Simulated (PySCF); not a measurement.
# CH12B9Si: a changed input and its effect

System: CH12B9Si, charge −1.
Method of run A: GIAO wB97X-D/pcSseg-1 NMR shielding, non-relativistic, gas phase (PySCF 2.14.0).

The geometry comes from this level: PBE0-D3(BJ)/def2-SVP. Text and figures count atoms from 1; the logs count them from 0 in places.

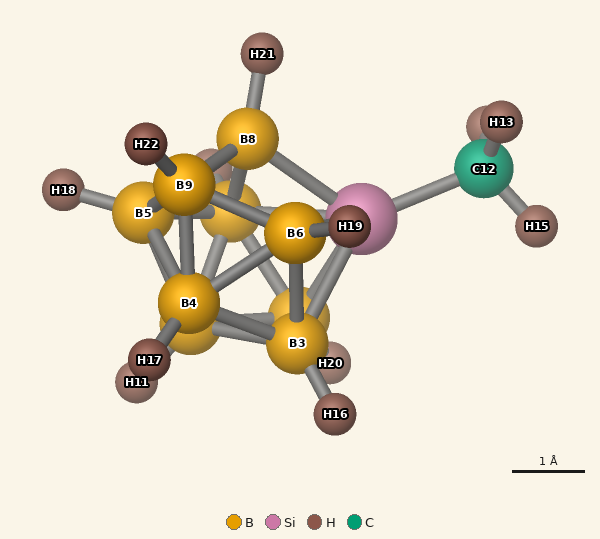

Fig. 1: The structure as given in the input (ball-and-stick view, seen at a tilt; atoms are numbered from 1 in the order of the input). Bond lengths as drawn: B–B 1.69 to 1.90 Å, B–H 1.21 Å, B–Si 1.94 to 2.09 Å, C–H 1.10 Å and C–Si 1.87 Å.

## Input, run A
```
{"job": {"kind": "nmr", "xc": "wB97X-D", "basis": "pcSseg-1", "pop": false}, "charge": -1, "multiplicity": 1}
B      0.285510     0.218838    -1.834954
Si    -0.197199     0.832771     0.885558
B      1.399581     0.531202    -0.430742
B      1.168942    -1.149413    -1.046011
B     -0.641668    -1.254892    -1.343340
B      0.905212    -0.886068     0.729730
B      0.046764     1.593422    -0.877340
B     -0.988717    -0.996061     0.419910
B      0.142862    -2.150820    -0.119312
B     -1.245325     0.376003    -0.866617
H      0.466554     0.427810    -3.012388
C     -0.527370     1.691638     2.514673
H     -0.448837     0.981410     3.349524
H     -1.541263     2.118882     2.504419
H      0.192938     2.508693     2.665858
H      2.525090     0.967230    -0.359024
H      2.116413    -1.638192    -1.618568
H     -1.296941    -1.838307    -2.177107
H      1.565626    -1.116995     1.720189
H      0.032630     2.755741    -1.198451
H     -1.900438    -1.321462     1.150137
H      0.175299    -3.338285     0.085434
H     -2.378384     0.676494    -1.163310
```

The first line tells a small driver script what to run in PySCF; the rest is the geometry in Å.

Command:
```bash
OMP_NUM_THREADS=1 python <driver script> task.json out
```

Hardware: 1 CPU thread, shared host.

## Output (run A)
```
coarse grid: 19928 points
cycle   1  E = -558.3715206783  dE =  3.788e+00  |g| = 5.565e-01  |ddm| = 4.562e+00
cycle   2  E = -558.4145658003  dE = -4.305e-02  |g| = 5.072e-01  |ddm| = 1.531e+00
cycle   3  E = -558.4899090050  dE = -7.534e-02  |g| = 8.629e-02  |ddm| = 7.740e-01
cycle   4  E = -558.4919976637  dE = -2.089e-03  |g| = 3.557e-02  |ddm| = 1.777e-01
cycle   5  E = -558.4923780333  dE = -3.804e-04  |g| = 7.010e-03  |ddm| = 6.429e-02
cycle   6  E = -558.4923927634  dE = -1.473e-05  |g| = 2.463e-03  |ddm| = 1.535e-02
cycle   7  E = -558.4923945541  dE = -1.791e-06  |g| = 7.136e-04  |ddm| = 5.268e-03
final grid: 188472 points
cycle   8  E = -558.5329079765  dE = -5.861e-04  |g| = 8.289e-03  |ddm| = 1.246e-01
cycle   9  E = -558.5329244300  dE = -1.645e-05  |g| = 3.274e-03  |ddm| = 2.287e-02
cycle  10  E = -558.5329266187  dE = -2.189e-06  |g| = 2.009e-03  |ddm| = 7.272e-03
cycle  11  E = -558.5329278798  dE = -1.261e-06  |g| = 4.548e-04  |ddm| = 3.713e-03
cycle  12  E = -558.5329279567  dE = -7.692e-08  |g| = 1.329e-04  |ddm| = 1.064e-03
cycle  13  E = -558.5329279667  dE = -9.963e-09  |g| = 4.695e-05  |ddm| = 3.931e-04
cycle  14  E = -558.5329279683  dE = -1.659e-09  |g| = 2.099e-05  |ddm| = 1.951e-04
cycle  15  E = -558.5329279685  dE = -2.096e-10  |g| = 6.389e-06  |ddm| = 4.979e-05
converged SCF energy = -558.5329279685

GIAO shielding tensors (ppm)
atom      isotropic    diamagn.    paramagn.     s11        s22        s33       span
  0 B      136.364     200.303     -63.939    114.096    130.052    164.942     50.846
  1 Si     420.762     891.320    -470.558    304.581    430.814    526.891    222.311
  2 B      127.229     199.065     -71.837     91.907    122.354    167.426     75.519
  3 B      126.929     198.521     -71.592     90.805    127.142    162.840     72.035
  4 B      127.063     198.561     -71.497     91.054    126.922    163.213     72.159
  5 B      140.805     201.793     -60.987    103.635    146.516    172.265     68.630
  6 B      119.346     200.043     -80.698    108.492    124.100    125.445     16.952
  7 B      141.174     201.846     -60.672    104.047    146.911    172.564     68.517
  8 B       95.469     195.744    -100.276     60.627    111.613    114.165     53.538
  9 B      126.850     199.236     -72.386     91.441    121.368    167.742     76.302
 10 H       30.785      29.319       1.466     24.686     25.748     41.919     17.233
 11 C      197.073     255.683     -58.610    187.802    198.618    204.799     16.996
 12 H       31.191      31.881      -0.690     23.612     29.986     39.975     16.363
 13 H       31.421      31.003       0.418     25.370     28.712     40.182     14.812
 14 H       31.162      30.823       0.339     24.720     28.844     39.922     15.202
 15 H       30.167      31.025      -0.858     24.989     25.835     39.676     14.687
 16 H       30.102      29.136       0.966     24.621     25.692     39.993     15.372
 17 H       30.098      29.148       0.949     24.629     25.690     39.974     15.345
 18 H       30.975      31.779      -0.804     25.310     26.954     40.661     15.351
 19 H       28.283      32.155      -3.873     24.183     24.755     35.910     11.727
 20 H       30.989      31.771      -0.782     25.320     26.984     40.664     15.344
 21 H       26.688      30.200      -3.512     23.679     24.067     32.318      8.638
 22 H       30.161      31.051      -0.891     24.995     25.868     39.619     14.624
```

Run B used a changed input.

## The two runs side by side

```tsv
quantity	run A	run B
outcome	converged	converged
total energy (hartree)	−558.532928	−558.160257
HOMO (eV)	−4.63	−2.94
LUMO (eV)	5.11	3.41
shielding of B1 (ppm)	136.4	135.9
shielding of Si2 (ppm)	420.8	422.2
shielding of B3 (ppm)	127.2	126.7
shielding of B4 (ppm)	126.9	126.5
shielding of B7 (ppm)	119.3	117.8
shielding of B9 (ppm)	95.5	93.7
shielding of B10 (ppm)	126.9	126.3
SCF iterations	15	15
basis functions	254	254
wall time (shared host)	90 s	1.7 min
```

What was changed in the input?

The change (lines with − go, lines with + come):
```diff
-"xc": "wB97X-D"
+"xc": "PBE0"
-"pop": false
```

The total energies belong to different methods, so their difference says nothing on which is more stable or more accurate. The HOMO goes from −4.63 to −2.94 eV. The LUMO goes from 5.11 to 3.41 eV. Of all shieldings, the largest change is that of B9, by −1.8 ppm. The functional changes from wB97X-D to PBE0. The number of SCF iterations is the same.

## Output (run B)
```
coarse grid: 19928 points
cycle   1  E = -557.9259652387  dE =  2.571e+00  |g| = 7.363e-01  |ddm| = 4.645e+00
cycle   2  E = -557.6680635111  dE =  2.579e-01  |g| = 1.194e+00  |ddm| = 3.107e+00
cycle   3  E = -558.1107075261  dE = -4.426e-01  |g| = 1.559e-01  |ddm| = 2.139e+00
cycle   4  E = -558.1165190729  dE = -5.812e-03  |g| = 6.627e-02  |ddm| = 2.951e-01
cycle   5  E = -558.1177153467  dE = -1.196e-03  |g| = 2.281e-02  |ddm| = 1.228e-01
cycle   6  E = -558.1178546315  dE = -1.393e-04  |g| = 6.892e-03  |ddm| = 4.012e-02
cycle   7  E = -558.1178690877  dE = -1.446e-05  |g| = 1.560e-03  |ddm| = 1.120e-02
cycle   8  E = -558.1178698045  dE = -7.168e-07  |g| = 4.093e-04  |ddm| = 2.964e-03
final grid: 188472 points
cycle   9  E = -558.1602014581  dE = -7.102e-05  |g| = 1.367e-02  |ddm| = 1.189e-01
cycle  10  E = -558.1601354238  dE =  6.603e-05  |g| = 2.034e-02  |ddm| = 4.536e-02
cycle  11  E = -558.1602558638  dE = -1.204e-04  |g| = 1.997e-03  |ddm| = 2.683e-02
cycle  12  E = -558.1602570245  dE = -1.161e-06  |g| = 3.416e-04  |ddm| = 3.097e-03
cycle  13  E = -558.1602570500  dE = -2.551e-08  |g| = 1.889e-04  |ddm| = 7.729e-04
cycle  14  E = -558.1602570603  dE = -1.023e-08  |g| = 3.724e-05  |ddm| = 3.131e-04
cycle  15  E = -558.1602570606  dE = -3.156e-10  |g| = 2.101e-05  |ddm| = 8.741e-05
converged SCF energy = -558.1602570606

GIAO shielding tensors (ppm)
atom      isotropic    diamagn.    paramagn.     s11        s22        s33       span
  0 B      135.908     199.059     -63.151    113.674    130.457    163.593     49.918
  1 Si     422.229     889.920    -467.691    309.178    429.235    528.273    219.096
  2 B      126.722     197.281     -70.559     91.648    122.254    166.263     74.615
  3 B      126.471     197.369     -70.898     91.062    126.276    162.075     71.013
  4 B      126.629     197.396     -70.767     91.340    126.061    162.488     71.148
  5 B      140.553     200.012     -59.459    104.990    145.386    171.283     66.293
  6 B      117.792     198.944     -81.153    108.369    121.847    123.158     14.789
  7 B      140.974     200.087     -59.113    105.439    145.846    171.636     66.197
  8 B       93.656     195.169    -101.513     61.400    108.173    111.396     49.997
  9 B      126.301     197.425     -71.124     91.104    121.211    166.587     75.482
 10 H       30.662      29.009       1.654     24.595     25.634     41.758     17.163
 11 C      196.724     255.579     -58.855    187.158    199.147    203.867     16.709
 12 H       31.015      31.668      -0.653     23.347     29.798     39.900     16.554
 13 H       31.254      30.892       0.362     25.173     28.541     40.049     14.876
 14 H       30.993      30.735       0.258     24.508     28.674     39.796     15.288
 15 H       30.018      30.689      -0.670     24.893     25.737     39.425     14.532
 16 H       29.947      28.887       1.059     24.513     25.573     39.754     15.241
 17 H       29.942      28.892       1.051     24.521     25.570     39.735     15.214
 18 H       30.834      31.396      -0.562     25.222     26.860     40.420     15.198
 19 H       28.120      32.156      -4.037     24.041     24.594     35.723     11.682
 20 H       30.849      31.395      -0.546     25.230     26.889     40.427     15.198
 21 H       26.566      30.201      -3.635     23.547     23.937     32.215      8.667
 22 H       30.013      30.719      -0.706     24.900     25.772     39.366     14.466
```

Hardware used for the timed runs behind this: one thread of Intel Xeon Platinum 8488C. The machines were shared with other jobs.
